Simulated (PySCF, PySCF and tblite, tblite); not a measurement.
# 2,2-dimethylpyrrolidine (C6H13N): a path driven as ring inversion, and NMR exchange

Aim: the barrier and rate of ring inversion in 2,2-dimethylpyrrolidine (C6H13N) (`CC1(C)CCCN1`), and what it does to NMR lines.

Computed with tblite 0.8.0 (tight binding) and PySCF 2.14.0 (DFT, with response routines of our own); each step states its level. Atoms count from 0 throughout.

### 1 The starting structure

20 atoms, charge 0, multiplicity 1; geometry from: force field or distance geometry start.

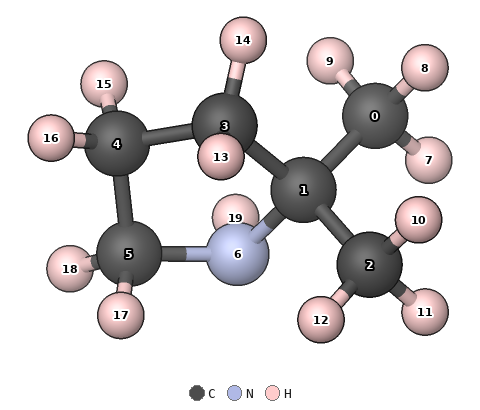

The starting geometry (carbon dark grey, nitrogen light blue, hydrogen pink), atoms numbered.

### 2 GFN2-xTB relaxation, start minimum

The job: settings as JSON, then the geometry in Å.

```
{"job": {"xc": "GFN2-xTB", "basis": "xTB", "kind": "relax"}, "charge": 0, "multiplicity": 1}
C     -1.638200     0.697100     0.682000
C     -0.551500     0.055500    -0.176600
C     -1.077200    -0.239300    -1.568900
C      0.706100     0.949700    -0.229500
C      1.737900     0.194400     0.611600
C      1.340300    -1.249600     0.397800
N     -0.119100    -1.220800     0.452100
H     -2.515700     0.050400     0.774400
H     -1.975200     1.640600     0.237800
H     -1.296900     0.919700     1.701000
H     -1.389700     0.690300    -2.074100
H     -1.966000    -0.897100    -1.534700
H     -0.337900    -0.720700    -2.192600
H      1.081600     1.043900    -1.251200
H      0.541000     1.958900     0.177000
H      1.648700     0.476000     1.673600
H      2.762700     0.407500     0.280000
H      1.672000    -1.618900    -0.579800
H      1.765200    -1.903100     1.173100
H     -0.393100    -1.224100     1.444000
```

Command:

```bash
> OMP_NUM_THREADS=1 python ens_run.py task.json out
```

One launch serves the whole session.

Standard output:

```text
step      E/eV     max force
  0    -609.69369    1.101
  1    -609.73518    0.214
  2    -609.74219    0.200
  3    -609.74946    0.197
  4    -609.75490    0.189
  5    -609.75854    0.135
  6    -609.76062    0.100
  7    -609.76214    0.095
  8    -609.76314    0.076
  9    -609.76368    0.048
 10    -609.76405    0.048
 11    -609.76445    0.054
 12    -609.76484    0.055
 13    -609.76515    0.045
 14    -609.76534    0.029
 15    -609.76550    0.036
 16    -609.76564    0.036
 17    -609.76575    0.025
 18    -609.76582    0.023
 19    -609.76589    0.023
 20    -609.76597    0.029
 21    -609.76604    0.022
 22    -609.76611    0.016
 23    -609.76615    0.014
 24    -609.76618    0.015
 25    -609.76622    0.018
 26    -609.76627    0.022
 27    -609.76634    0.023
 28    -609.76641    0.021
 29    -609.76648    0.020
 30    -609.76653    0.015
 31    -609.76657    0.014
 32    -609.76661    0.017
 33    -609.76665    0.021
 34    -609.76670    0.016
 35    -609.76673    0.012
 36    -609.76676    0.011
 37    -609.76678    0.013
 38    -609.76681    0.012
 39    -609.76683    0.010
 40    -609.76684    0.007
 41    -609.76685    0.009
 42    -609.76686    0.009
 43    -609.76688    0.008
 44    -609.76689    0.009
 45    -609.76690    0.009
 46    -609.76692    0.009
 47    -609.76693    0.009
 48    -609.76695    0.010
 49    -609.76696    0.007
 50    -609.76697    0.007
 51    -609.76698    0.007
 52    -609.76699    0.007
 53    -609.76700    0.007
 54    -609.76700    0.007
 55    -609.76701    0.007
 56    -609.76702    0.009
 57    -609.76703    0.009
 58    -609.76704    0.007
 59    -609.76705    0.007
 60    -609.76706    0.007
 61    -609.76707    0.009
 62    -609.76708    0.009
 63    -609.76709    0.009
 64    -609.76710    0.008
 65    -609.76712    0.009
 66    -609.76714    0.011
 67    -609.76716    0.012
 68    -609.76717    0.011
 69    -609.76719    0.008
 70    -609.76721    0.009
 71    -609.76722    0.009
 72    -609.76723    0.006
 73    -609.76723    0.005
 74    -609.76723    0.004
 75    -609.76724    0.005
 76    -609.76724    0.006
 77    -609.76725    0.006
 78    -609.76725    0.008
 79    -609.76727    0.010
 80    -609.76728    0.011
 81    -609.76730    0.011
 82    -609.76733    0.011
 83    -609.76737    0.015
 84    -609.76741    0.017
 85    -609.76745    0.013
 86    -609.76747    0.011
 87    -609.76749    0.009
 88    -609.76751    0.009
 89    -609.76752    0.006
 90    -609.76752    0.005
 91    -609.76753    0.005
 92    -609.76753    0.005
 93    -609.76753    0.005
 94    -609.76754    0.004
 95    -609.76754    0.004
 96    -609.76754    0.003
 97    -609.76754    0.004
 98    -609.76755    0.004
 99    -609.76755    0.003
100    -609.76755    0.003
101    -609.76755    0.002
```

The energy fell by 0.074 eV, and the atoms moved 0.07 Å (root mean square).

### 3 Relaxed scan, ring torsion 3 driven

The job: settings as JSON, then the geometry in Å.

```
{"job": {"xc": "GFN2-xTB", "basis": "xTB", "coordinate": [["t", [4, 5, 6, 1], 1.0]], "kind": "drive"}, "charge": 0, "multiplicity": 1}
C     -1.678220     0.704352     0.667437
C     -0.552858     0.063346    -0.142141
C     -1.049138    -0.245066    -1.557470
C      0.709291     0.974501    -0.185455
C      1.784372     0.198756     0.577633
C      1.315875    -1.250161     0.398761
N     -0.133844    -1.201222     0.480386
H     -2.513104     0.012599     0.757400
H     -2.030033     1.609218     0.177442
H     -1.332578     0.965023     1.666962
H     -1.317765     0.671907    -2.076485
H     -1.920091    -0.893087    -1.508989
H     -0.274813    -0.757255    -2.121587
H      1.019939     1.130404    -1.218296
H      0.511802     1.948186     0.260046
H      1.772487     0.464043     1.637074
H      2.786152     0.369656     0.189016
H      1.590485    -1.608823    -0.598407
H      1.725752    -1.936909     1.139004
H     -0.418856    -1.208792     1.454631
```

Standard output:

```text
point  coordinate     E/eV
  0     21.300     -609.75475
  1      7.100     -609.74352
  2     -7.000     -609.73882
  3    -21.100     -609.74132
  4    -35.000     -609.73473
```

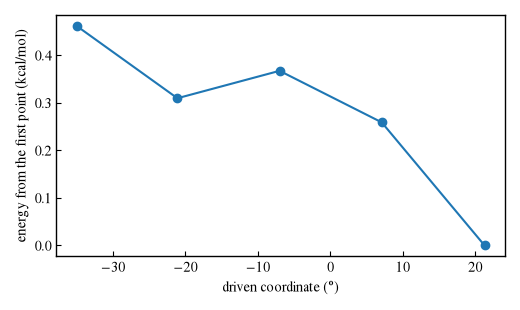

Energy along the scan.

### 4 Relaxed scan, ring torsion 1 driven

The job: settings as JSON, then the geometry in Å.

```
{"job": {"xc": "GFN2-xTB", "basis": "xTB", "coordinate": [["t", [1, 3, 4, 5], 1.0]], "kind": "drive"}, "charge": 0, "multiplicity": 1}
C     -1.390183     0.514620     0.827533
C     -0.493745     0.025022    -0.320796
C     -1.301244    -0.033312    -1.616822
C      0.758107     0.902840    -0.453649
C      1.721939     0.339925     0.594332
C      1.270204    -1.118335     0.787235
N      0.100613    -1.279950    -0.064271
H     -2.224300    -0.170621     0.971674
H     -1.791683     1.500090     0.603438
H     -0.827963     0.573137     1.756574
H     -1.628625     0.962916    -1.903351
H     -2.177230    -0.665074    -1.489465
H     -0.690599    -0.450367    -2.412643
H      1.175514     0.773802    -1.451834
H      0.541769     1.957774    -0.297526
H      1.637696     0.892642     1.530367
H      2.756525     0.401647     0.262534
H      2.037988    -1.827257     0.460136
H      1.061534    -1.321555     1.847701
H     -0.565816    -1.944564     0.309587
```

Standard output:

```text
point  coordinate     E/eV
  0     12.100     -609.73663
  1     -0.500     -609.73476
  2    -13.300     -609.74497
  3    -25.900     -609.75894
```

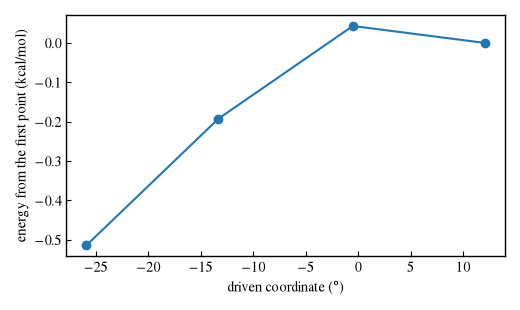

Energy along the scan.

### 5 Nudged elastic band, leg 1

The job: settings as JSON, then the geometry in Å.

```
{"job": {"xc": "GFN2-xTB", "basis": "xTB", "kind": "neb"}, "charge": 0, "multiplicity": 1}
C     -1.678220     0.704352     0.667437
C     -0.552858     0.063346    -0.142141
C     -1.049138    -0.245066    -1.557470
C      0.709291     0.974501    -0.185455
C      1.784372     0.198756     0.577633
C      1.315875    -1.250161     0.398761
N     -0.133844    -1.201222     0.480386
H     -2.513104     0.012599     0.757400
H     -2.030033     1.609218     0.177442
H     -1.332578     0.965023     1.666962
H     -1.317765     0.671907    -2.076485
H     -1.920091    -0.893087    -1.508989
H     -0.274813    -0.757255    -2.121587
H      1.019939     1.130404    -1.218296
H      0.511802     1.948186     0.260046
H      1.772487     0.464043     1.637074
H      2.786152     0.369656     0.189016
H      1.590485    -1.608823    -0.598407
H      1.725752    -1.936909     1.139004
H     -0.418856    -1.208792     1.454631
```

Standard output:

```text
image   E - E0 / eV
  0       0.0000
  1       0.0098
  2       0.0096
  3       0.0224
  4       0.0257
  5       0.0274
  6       0.0251
```

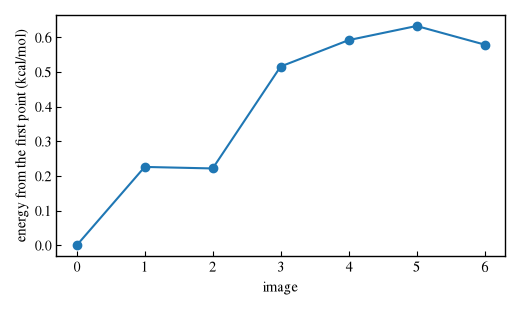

Energy along the band.

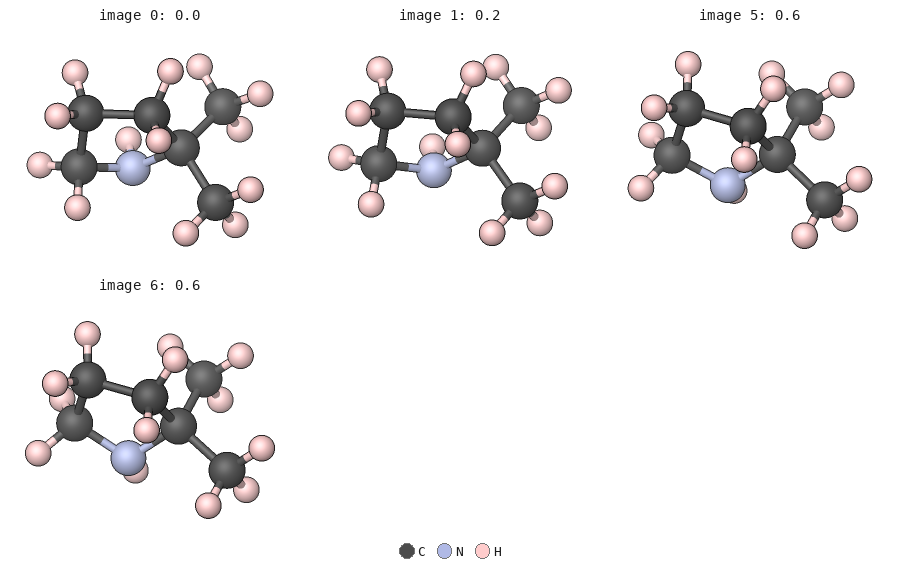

Images along the band, with energies in kcal/mol.

### 6 Saddle search, leg 1

The job: settings as JSON, then the geometry in Å.

```
{"job": {"xc": "GFN2-xTB", "basis": "xTB", "kind": "saddle"}, "charge": 0, "multiplicity": 1}
C     -1.418561     0.565086     0.815408
C     -0.503670     0.027397    -0.295440
C     -1.286578    -0.061708    -1.607008
C      0.759586     0.888919    -0.437081
C      1.702122     0.334343     0.628931
C      1.326388    -1.152287     0.707505
N      0.046341    -1.288024     0.020358
H     -2.262442    -0.107559     0.962978
H     -1.806178     1.545636     0.548944
H     -0.879512     0.647848     1.756603
H     -1.582222     0.929051    -1.942930
H     -2.180766    -0.665305    -1.472706
H     -0.671518    -0.528544    -2.371264
H      1.187546     0.736350    -1.427070
H      0.554577     1.949859    -0.302897
H      1.522329     0.827817     1.584805
H      2.749847     0.475552     0.370527
H      2.068055    -1.767030     0.182224
H      1.288792    -1.497900     1.747028
H     -0.614138    -1.859498     0.531083
```

Standard output:

```text
step      E/eV     max force
  0    -609.74011   0.0332
  1    -609.74081   0.0157
  2    -609.74080   0.0223
  3    -609.74082   0.0022
lowest wavenumbers (cm-1): -51.8 171.7 188.0 219.6 292.6 336.6
```

Point group C1; 1 imaginary mode, 52i cm⁻¹, carried by C5, N6, H18, H17. Steps downhill from it reached both ends.

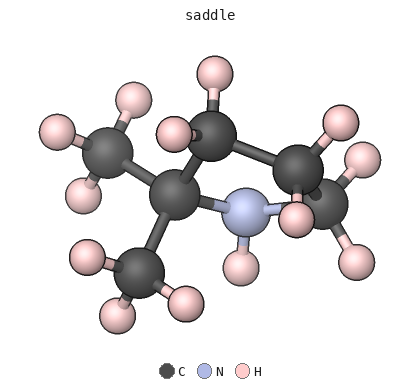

The saddle point.

### 7 Nudged elastic band, leg 2

The job: settings as JSON, then the geometry in Å.

```
{"job": {"xc": "GFN2-xTB", "basis": "xTB", "kind": "neb"}, "charge": 0, "multiplicity": 1}
C     -1.390406     0.518217     0.827620
C     -0.494007     0.025001    -0.319047
C     -1.301630    -0.033656    -1.615027
C      0.759702     0.899737    -0.453841
C      1.719246     0.338941     0.598650
C      1.274831    -1.122790     0.780563
N      0.096551    -1.281220    -0.059940
H     -2.224325    -0.167000     0.973075
H     -1.792057     1.502846     0.600288
H     -0.828912     0.579681     1.756862
H     -1.622557     0.963471    -1.905629
H     -2.181597    -0.659278    -1.485062
H     -0.693515    -0.457677    -2.409052
H      1.179079     0.764788    -1.450499
H      0.545640     1.955943    -0.303290
H      1.622646     0.886450     1.536668
H      2.756288     0.409489     0.276411
H      2.041864    -1.824984     0.437142
H      1.078991    -1.338585     1.840644
H     -0.570060    -1.940868     0.322010
```

Standard output:

```text
image   E - E0 / eV
  0       0.0000
  1       0.0059
  2       0.0090
  3       0.0067
  4      -0.0048
  5      -0.0137
  6      -0.0204
```

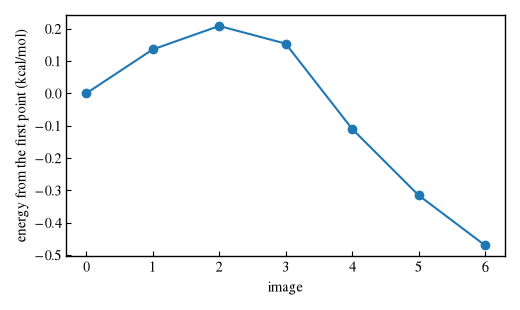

Energy along the band.

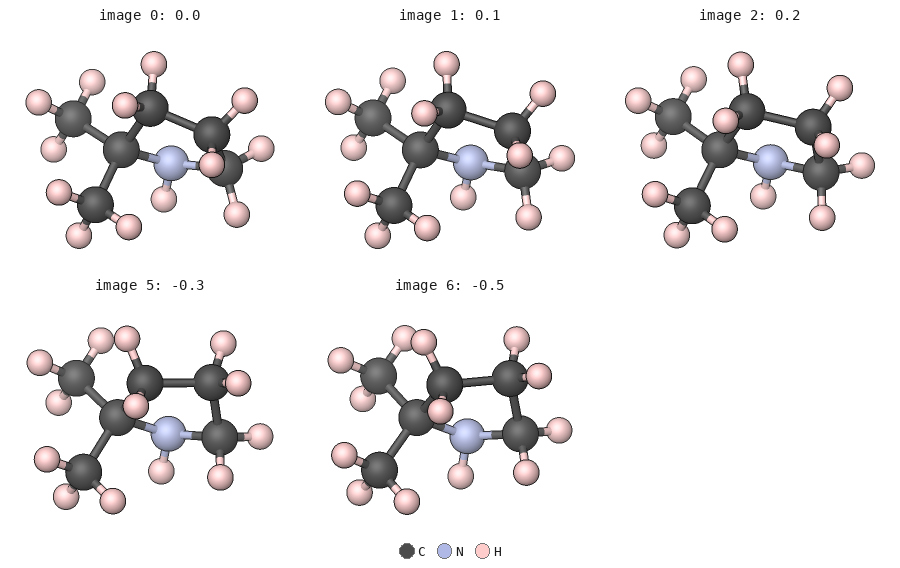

Images along the band, with energies in kcal/mol.

### 8 Saddle search, leg 2

The job: settings as JSON, then the geometry in Å.

```
{"job": {"xc": "GFN2-xTB", "basis": "xTB", "kind": "saddle"}, "charge": 0, "multiplicity": 1}
C     -1.448735     0.450549     0.812865
C     -0.489220     0.019840    -0.307477
C     -1.243712    -0.039629    -1.635252
C      0.721399     0.973300    -0.353475
C      1.832332     0.270782     0.446767
C      1.217964    -1.065373     0.885104
N      0.136617    -1.272713    -0.056555
H     -2.257888    -0.269884     0.918570
H     -1.880576     1.421953     0.584707
H     -0.920036     0.525344     1.760558
H     -1.581337     0.952704    -1.923320
H     -2.111562    -0.690429    -1.550904
H     -0.592802    -0.437941    -2.408253
H      1.035596     1.133332    -1.383461
H      0.461050     1.940822     0.073941
H      2.148800     0.859950     1.306445
H      2.704688     0.096688    -0.180844
H      1.925322    -1.895519     0.816161
H      0.869666    -1.005660     1.929634
H     -0.527565    -1.968114     0.264790
```

Standard output:

```text
step      E/eV     max force
  0    -609.73340   0.0403
  1    -609.73551   0.0365
  2    -609.73557   0.0032
lowest wavenumbers (cm-1): -66.5 177.9 199.0 231.4 296.9 337.7
```

Point group C1; 1 imaginary mode, 66i cm⁻¹, carried by C4, H15, H16, C3. Steps downhill from it reached both ends.

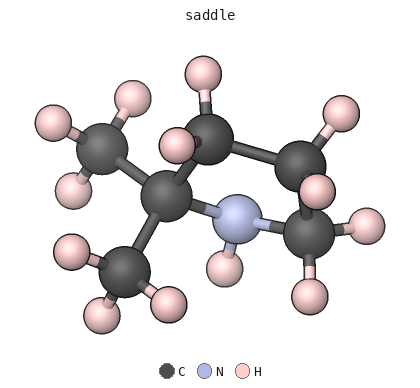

The saddle point.

### 9 Shieldings, start: PBE0/pcSseg-1

The job: settings as JSON, then the geometry in Å.

```
{"job": {"kind": "nmr", "xc": "PBE0", "basis": "pcSseg-1", "pop": false}, "charge": 0, "multiplicity": 1}
C     -1.678220     0.704352     0.667437
C     -0.552858     0.063346    -0.142141
C     -1.049138    -0.245066    -1.557470
C      0.709291     0.974501    -0.185455
C      1.784372     0.198756     0.577633
C      1.315875    -1.250161     0.398761
N     -0.133844    -1.201222     0.480386
H     -2.513104     0.012599     0.757400
H     -2.030033     1.609218     0.177442
H     -1.332578     0.965023     1.666962
H     -1.317765     0.671907    -2.076485
H     -1.920091    -0.893087    -1.508989
H     -0.274813    -0.757255    -2.121587
H      1.019939     1.130404    -1.218296
H      0.511802     1.948186     0.260046
H      1.772487     0.464043     1.637074
H      2.786152     0.369656     0.189016
H      1.590485    -1.608823    -0.598407
H      1.725752    -1.936909     1.139004
H     -0.418856    -1.208792     1.454631
```

Standard output:

```text
coarse grid: 15640 points
cycle   1  E = -290.7233698937  dE =  7.371e-01  |g| = 4.684e-01  |ddm| = 3.785e+00
cycle   2  E = -290.7136283155  dE =  9.742e-03  |g| = 5.243e-01  |ddm| = 9.696e-01
cycle   3  E = -290.7815871790  dE = -6.796e-02  |g| = 5.519e-02  |ddm| = 5.436e-01
cycle   4  E = -290.7820706502  dE = -4.835e-04  |g| = 2.550e-02  |ddm| = 6.932e-02
cycle   5  E = -290.7822093313  dE = -1.387e-04  |g| = 5.166e-03  |ddm| = 2.861e-02
cycle   6  E = -290.7822146558  dE = -5.324e-06  |g| = 1.255e-03  |ddm| = 5.862e-03
final grid: 148080 points
cycle   7  E = -290.8250427630  dE = -5.069e-05  |g| = 1.022e-02  |ddm| = 3.582e-02
cycle   8  E = -290.8250305170  dE =  1.225e-05  |g| = 1.248e-02  |ddm| = 2.134e-02
cycle   9  E = -290.8250700061  dE = -3.949e-05  |g| = 7.872e-04  |ddm| = 1.215e-02
cycle  10  E = -290.8250701284  dE = -1.223e-07  |g| = 2.567e-04  |ddm| = 9.207e-04
cycle  11  E = -290.8250701431  dE = -1.475e-08  |g| = 4.511e-05  |ddm| = 2.323e-04
cycle  12  E = -290.8250701435  dE = -3.406e-10  |g| = 2.114e-05  |ddm| = 5.931e-05
converged SCF energy = -290.8250701435

GIAO shielding tensors (ppm)
atom      isotropic    diamagn.    paramagn.     s11        s22        s33       span
  0 C      154.455     246.982     -92.527    136.522    141.215    185.626     49.103
  1 C      126.252     244.596    -118.344     88.329    131.601    158.826     70.497
  2 C      153.639     245.842     -92.203    127.975    149.931    183.010     55.035
  3 C      144.426     249.186    -104.760    118.415    139.781    175.082     56.668
  4 C      153.001     249.777     -96.776    125.455    158.730    174.818     49.362
  5 C      134.618     245.994    -111.376     94.238    144.277    165.338     71.100
  6 N      183.108     320.978    -137.870    135.350    185.368    228.606     93.256
  7 H       30.395      30.702      -0.307     26.693     27.879     36.615      9.922
  8 H       30.397      30.632      -0.236     26.586     27.725     36.879     10.294
  9 H       30.849      31.478      -0.630     26.761     29.221     36.564      9.802
 10 H       30.804      30.855      -0.051     26.972     28.332     37.108     10.136
 11 H       30.515      30.390       0.125     26.679     27.861     37.003     10.324
 12 H       30.292      30.859      -0.567     25.957     29.034     35.885      9.928
 13 H       30.258      32.533      -2.276     25.143     29.930     35.699     10.556
 14 H       30.169      32.503      -2.334     25.978     29.194     35.337      9.359
 15 H       30.315      31.315      -0.999     25.691     28.091     37.164     11.473
 16 H       29.957      30.050      -0.093     25.463     26.858     37.549     12.086
 17 H       28.876      30.429      -1.553     23.626     27.245     35.757     12.131
 18 H       28.684      29.489      -0.805     23.761     26.602     35.688     11.928
 19 H       31.009      35.252      -4.242     22.666     31.005     39.356     16.690
```

It took 24 s on 1 thread of Arm Neoverse V1, shared host; peak memory 0.86 GiB.

This run: HOMO -6.38 eV, LUMO 1.25 eV; dipole 1.23 D.

### 10 Shieldings, saddle of leg 2: PBE0/pcSseg-1

The job: settings as JSON, then the geometry in Å.

```
{"job": {"kind": "nmr", "xc": "PBE0", "basis": "pcSseg-1", "pop": false}, "charge": 0, "multiplicity": 1}
C     -1.451170     0.454228     0.817987
C     -0.491565     0.024405    -0.303419
C     -1.246468    -0.031374    -1.631278
C      0.727417     0.964289    -0.366280
C      1.826392     0.275064     0.460004
C      1.221555    -1.071803     0.879280
N      0.130527    -1.269573    -0.053604
H     -2.248436    -0.278688     0.934487
H     -1.901540     1.415657     0.583105
H     -0.921547     0.544079     1.763761
H     -1.592150     0.960163    -1.912609
H     -2.107852    -0.690411    -1.549823
H     -0.592771    -0.415852    -2.409145
H      1.048404     1.077774    -1.400508
H      0.482069     1.950849     0.022964
H      2.109037     0.864353     1.331166
H      2.717741     0.120113    -0.145023
H      1.933558    -1.895449     0.783864
H      0.891794    -1.032985     1.930900
H     -0.534997    -1.964840     0.264172
```

Standard output:

```text
coarse grid: 15640 points
cycle   1  E = -290.7233508383  dE =  7.451e-01  |g| = 4.709e-01  |ddm| = 3.813e+00
cycle   2  E = -290.7105083923  dE =  1.284e-02  |g| = 5.385e-01  |ddm| = 9.824e-01
cycle   3  E = -290.7819105811  dE = -7.140e-02  |g| = 5.744e-02  |ddm| = 5.560e-01
cycle   4  E = -290.7824487476  dE = -5.382e-04  |g| = 2.594e-02  |ddm| = 7.117e-02
cycle   5  E = -290.7825935379  dE = -1.448e-04  |g| = 4.636e-03  |ddm| = 2.609e-02
cycle   6  E = -290.7825977475  dE = -4.210e-06  |g| = 1.275e-03  |ddm| = 5.342e-03
final grid: 148080 points
cycle   7  E = -290.8250569380  dE = -5.079e-05  |g| = 1.027e-02  |ddm| = 3.683e-02
cycle   8  E = -290.8250433592  dE =  1.358e-05  |g| = 1.273e-02  |ddm| = 2.219e-02
cycle   9  E = -290.8250843326  dE = -4.097e-05  |g| = 8.433e-04  |ddm| = 1.286e-02
cycle  10  E = -290.8250844730  dE = -1.404e-07  |g| = 2.628e-04  |ddm| = 9.529e-04
cycle  11  E = -290.8250844880  dE = -1.495e-08  |g| = 5.462e-05  |ddm| = 2.492e-04
cycle  12  E = -290.8250844885  dE = -4.925e-10  |g| = 2.509e-05  |ddm| = 7.084e-05
converged SCF energy = -290.8250844885

GIAO shielding tensors (ppm)
atom      isotropic    diamagn.    paramagn.     s11        s22        s33       span
  0 C      159.495     248.183     -88.688    127.119    163.444    187.921     60.802
  1 C      126.653     244.102    -117.449    101.442    123.365    155.154     53.712
  2 C      153.576     245.373     -91.798    127.668    147.328    185.731     58.062
  3 C      147.470     247.765    -100.294    120.999    143.246    178.166     57.167
  4 C      161.254     247.842     -86.588    129.261    176.007    178.495     49.234
  5 C      138.394     245.261    -106.867    107.241    135.117    172.823     65.582
  6 N      185.419     321.542    -136.122    127.428    178.273    250.556    123.128
  7 H       31.287      31.636      -0.348     27.666     28.450     37.746     10.080
  8 H       30.781      31.209      -0.428     26.903     28.302     37.137     10.234
  9 H       30.063      31.556      -1.492     25.333     29.410     35.447     10.115
 10 H       30.444      30.318       0.126     26.664     27.928     36.740     10.076
 11 H       30.506      30.569      -0.062     26.779     28.231     36.509      9.731
 12 H       30.512      30.328       0.184     26.644     28.386     36.505      9.861
 13 H       30.094      32.003      -1.909     24.685     29.780     35.818     11.133
 14 H       30.271      31.904      -1.633     26.290     29.057     35.467      9.176
 15 H       29.931      29.908       0.023     25.623     27.157     37.014     11.390
 16 H       29.700      29.637       0.063     24.383     27.375     37.342     12.959
 17 H       28.380      28.901      -0.521     23.712     25.937     35.491     11.778
 18 H       28.372      30.463      -2.091     23.806     26.399     34.912     11.106
 19 H       31.744      34.883      -3.139     23.576     30.934     40.723     17.147
```

It took 24 s on 1 thread of Arm Neoverse V1, shared host; peak memory 0.87 GiB.

In short: HOMO -6.16 eV, LUMO 1.22 eV; dipole 0.93 D.

(Continued in part 2 of 2.)
